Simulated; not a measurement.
**Two runs on C2H5NSi**

System: C2H5NSi, SMILES N=[Si]1CC1.
Method of run 1: RHF-CCSD(T), frozen core/def2-TZVPP.

The geometry comes from this level: PBE0-D4/def2-TZVP. Text and figures count atoms from 1; the logs count them from 0 in places.

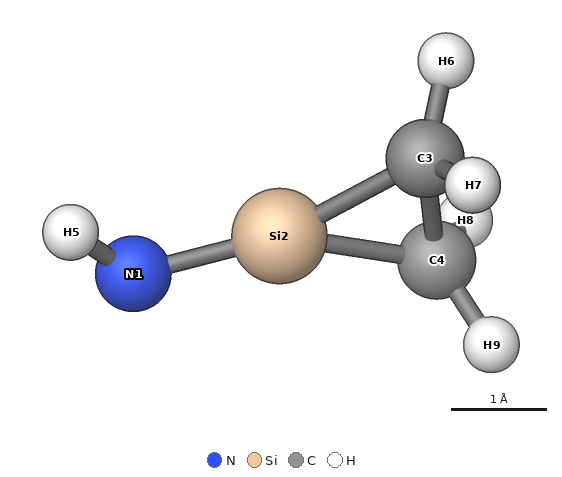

Fig. 1: The structure (ball-and-stick view, seen at a tilt; atoms are numbered from 1 in the order of the input).

**Input file, run 1**
```yaml
crystal:
  periodic: [false, false, false]
  atoms:
    - {symbol: N, position_ang: [-1.076026, 1.073678, -1.899109]}
    - {symbol: Si, position_ang: [-0.348425, 0.393543, -0.659222]}
    - {symbol: C, position_ang: [0.887239, 0.068063, 0.632381]}
    - {symbol: C, position_ang: [-0.390406, -0.910343, 0.583242]}
    - {symbol: H, position_ang: [-0.653080, 1.876073, -2.349067]}
    - {symbol: H, position_ang: [1.838634, -0.403223, 0.399270]}
    - {symbol: H, position_ang: [0.956446, 0.692526, 1.519433]}
    - {symbol: H, position_ang: [-0.166626, -1.942486, 0.326550]}
    - {symbol: H, position_ang: [-1.047756, -0.847839, 1.446531]}
basis:
  gaussian: {orbitals: def2-TZVPP}
correlation: {method: ccsd_t}
```

Command:
```bash
dft run in.yaml --threads 2 --pin off --events-out ev --progress --plain --max-ram 4352MiB
```

Hardware: 2 threads of Arm Neoverse V2, 23 GiB of memory available, shared host.

**Output (run 1)**
```
Functional definition: HF
  exchange = exact_x
  correlation = 0
1200 factors; integrals over basis functions are off by at most 1.1e-3 eV
mean field evaluation 1: about -11478.2257 eV, gradient 4.6e1 eV
mean field evaluation 2: about -11478.4442 eV, gradient 4.6e1 eV
mean field evaluation 4: about -11483.0904 eV, gradient 5.4e0 eV
mean field evaluation 8: about -11483.2034 eV, gradient 5.4e-1 eV
mean field evaluation 16: about -11483.2070 eV, gradient 2.7e-6 eV
mean field -11483.20700786 eV, -422.0000739418 hartree, gradient 2.6e-6 eV, S^2 0.000000; 0 other end points of the search recorded, 0 dependent functions left out
8 core orbitals not correlated: weight in the atoms' cores, before any rotation towards them, 1.000 or more for the frozen orbitals, at most 0.000 for the correlated occupied ones
reference -11483.20700786 eV, -422.0000739418 hartree; 11, 11 occupied and 186, 186 virtual orbitals, 1200 factors
second order -18.01277857 eV of doubles, -0.00000000 eV of singles
cycle   1  -18.14855618 eV  change   -1.4e-1 eV  update   1.1e-1
cycle   2  -18.60774579 eV  change   -4.6e-1 eV  update   3.6e-2
cycle   3  -18.74963105 eV  change   -1.4e-1 eV  update   2.1e-2
cycle   4  -18.74118749 eV  change    8.4e-3 eV  update   5.8e-3
cycle   5  -18.74055944 eV  change    6.3e-4 eV  update   3.0e-3
cycle   6  -18.74116021 eV  change   -6.0e-4 eV  update   9.2e-4
cycle   7  -18.74079634 eV  change    3.6e-4 eV  update   3.8e-4
cycle   8  -18.74083734 eV  change   -4.1e-5 eV  update   1.3e-4
cycle   9  -18.74087236 eV  change   -3.5e-5 eV  update   5.2e-5
cycle  10  -18.74085342 eV  change    1.9e-5 eV  update   2.1e-5
perturbative correction -0.90638734 eV, -0.0333091202 hartree
Total energy: -11502.85424862 eV, -422.7220967222 hartree
```

The input of run 2 differs as follows (lines with − go, lines with + come):
```diff
-    - {symbol: N, position_ang: [-1.076026, 1.073678, -1.899109]}
-    - {symbol: Si, position_ang: [-0.348425, 0.393543, -0.659222]}
-    - {symbol: C, position_ang: [0.887239, 0.068063, 0.632381]}
-    - {symbol: C, position_ang: [-0.390406, -0.910343, 0.583242]}
-    - {symbol: H, position_ang: [-0.653080, 1.876073, -2.349067]}
-    - {symbol: H, position_ang: [1.838634, -0.403223, 0.399270]}
-    - {symbol: H, position_ang: [0.956446, 0.692526, 1.519433]}
-    - {symbol: H, position_ang: [-0.166626, -1.942486, 0.326550]}
-    - {symbol: H, position_ang: [-1.047756, -0.847839, 1.446531]}
+    - {symbol: N, position_ang: [-0.974462, 1.462817, -1.660661]}
+    - {symbol: Si, position_ang: [-1.477802, 0.618053, -0.261130]}
+    - {symbol: C, position_ang: [0.052138, -0.453969, -0.024353]}
+    - {symbol: C, position_ang: [0.079664, -1.306082, 1.002628]}
+    - {symbol: H, position_ang: [-0.095068, 1.347737, -2.143064]}
+    - {symbol: H, position_ang: [0.922981, -0.418881, -0.682618]}
+    - {symbol: H, position_ang: [-1.558995, 2.155393, -2.100710]}
+    - {symbol: H, position_ang: [0.922174, -1.960893, 1.211386]}
+    - {symbol: H, position_ang: [-0.761578, -1.381430, 1.689478]}
```

How does run 2 compare with run 1?

With the same method and basis, run 2 lies 32.5 kcal/mol lower.

**Output (run 2)**
```
Functional definition: HF
  exchange = exact_x
  correlation = 0
1206 factors; integrals over basis functions are off by at most 1.2e-3 eV
mean field evaluation 1: about -11480.8532 eV, gradient 4.1e1 eV
mean field evaluation 2: about -11481.0402 eV, gradient 4.1e1 eV
mean field evaluation 4: about -11484.9971 eV, gradient 3.9e0 eV
mean field evaluation 8: about -11485.0636 eV, gradient 2.2e-1 eV
mean field evaluation 16: about -11483.8357 eV, gradient 2.2e1 eV
mean field -11485.06395998 eV, -422.0683156733 hartree, gradient 9.3e-6 eV, S^2 0.000000; 0 other end points of the search recorded, 0 dependent functions left out
8 core orbitals not correlated: weight in the atoms' cores, before any rotation towards them, 1.000 or more for the frozen orbitals, at most 0.000 for the correlated occupied ones
reference -11485.06395998 eV, -422.0683156733 hartree; 11, 11 occupied and 186, 186 virtual orbitals, 1206 factors
second order -17.35701115 eV of doubles, -0.00000000 eV of singles
cycle   1  -17.78767257 eV  change   -4.3e-1 eV  update   9.8e-2
cycle   2  -18.27083105 eV  change   -4.8e-1 eV  update   3.3e-2
cycle   3  -18.37546286 eV  change   -1.0e-1 eV  update   1.8e-2
cycle   4  -18.36655037 eV  change    8.9e-3 eV  update   5.1e-3
cycle   5  -18.36598837 eV  change    5.6e-4 eV  update   2.8e-3
cycle   6  -18.36682964 eV  change   -8.4e-4 eV  update   9.4e-4
cycle   7  -18.36654325 eV  change    2.9e-4 eV  update   4.2e-4
cycle   8  -18.36653314 eV  change    1.0e-5 eV  update   1.4e-4
cycle   9  -18.36657785 eV  change   -4.5e-5 eV  update   4.2e-5
cycle  10  -18.36656061 eV  change    1.7e-5 eV  update   1.6e-5
perturbative correction -0.83340169 eV, -0.0306269472 hartree
Total energy: -11504.26392228 eV, -422.7739012737 hartree
```

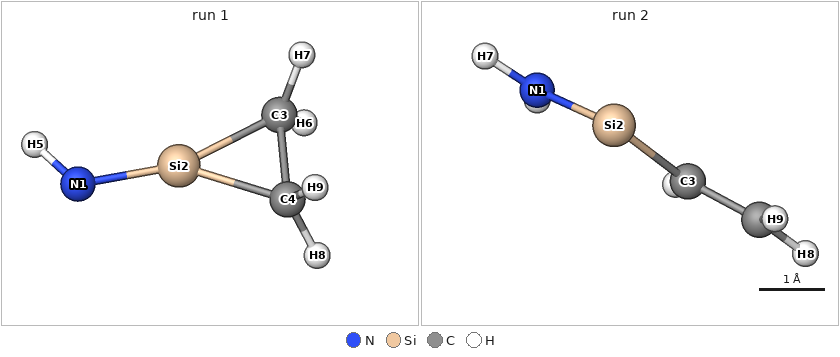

Fig. 2: The two input geometries at one scale (ball-and-stick view, seen at a tilt). H7 moves most after the best rigid fit: 3.66 Å. By element the largest moves are H 3.66 Å, N 1.59 Å, Si 1.19 Å, C 1.08 Å. Among the contacts that change: N1–H7 3.995 → 1.007 Å, C3–H7 1.087 → 3.703 Å, Si2–C4 1.802 → 2.779 Å, C3–C4 1.610 → 1.335 Å.

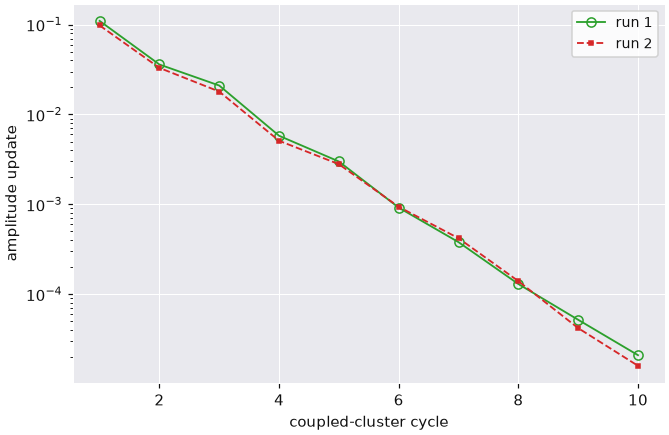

Fig. 3: Convergence of the two runs: amplitude update against the coupled-cluster cycle. Run 1 takes 10 cycles in all, and run 2 takes 10.

**The two runs side by side**

```tsv
quantity	run 1	run 2
outcome	converged	converged
total energy (hartree)	−422.722097	−422.773901
wall time (shared host)	51 s	69 s
```
